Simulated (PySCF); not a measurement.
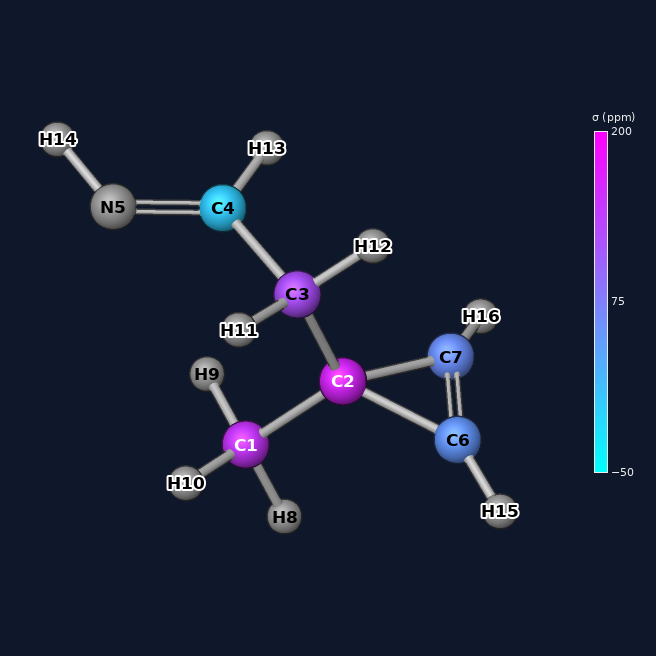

Atoms are coloured by their isotropic NMR shieldings (C only, the others grey). Geometry: a distorted geometry made from a computed GFN2-xTB structure, not a minimum. Method: GIAO PBE0/pcSseg-1 NMR shielding, non-relativistic, gas phase (PySCF 2.14.0).

Which C atom is the most shielded (lowest chemical shift)?

Answer. C2 (163.3 ppm).

Which C atom is the least shielded (highest chemical shift)?

Answer. C4 (−0.9 ppm).

How wide is the range of C shifts?

Answer. 164.2 ppm.

List the isotropic NMR shieldings of the C atoms.

| atom | σ (ppm) |
| --- | --- |
| C1 | 146.7 |
| C2 | 163.3 |
| C3 | 121.4 |
| C4 | −0.9 |
| C6 | 50.5 |
| C7 | 56.5 |

Timing: the PBE0/pcSseg-1 NMR shielding run behind this (16 atoms in its input) took 34 s on one thread (processor not recorded).
